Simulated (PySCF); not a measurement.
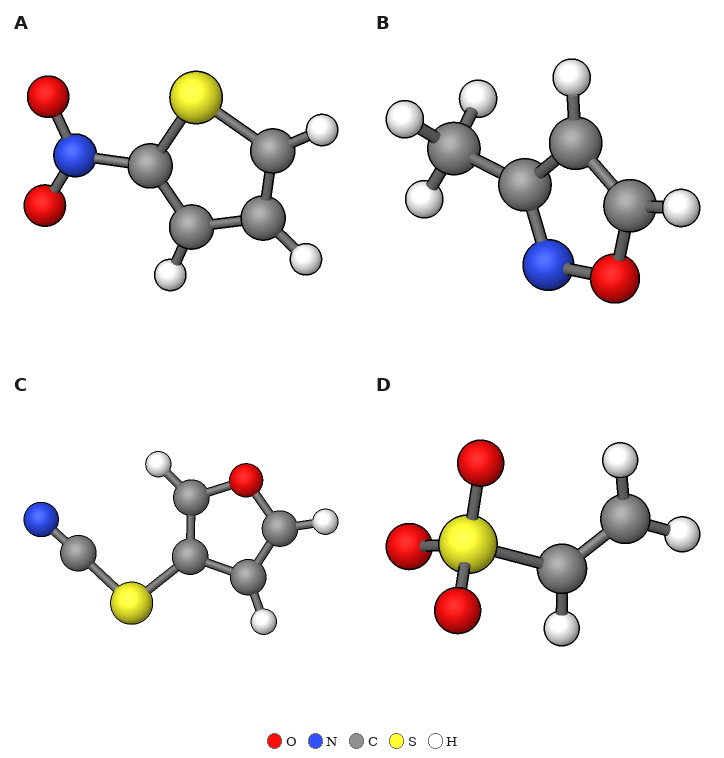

(Drawn from a calculation with PySCF.)

### Match each picture to its SMILES.
(1) O=[N+]([O-])c1cccs1
(2) C=CS(=O)(=O)[O-]
(3) N#CSc1ccoc1
(4) Cc1ccon1

A is (1), B is (4), C is (3), D is (2).

Run times: 4 timed runs behind this (inputs of 9 to 11 atoms) took 37 s to 5.3 min of wall time each, on one thread of Arm Neoverse V1. The hosts were shared, so the times are rough.
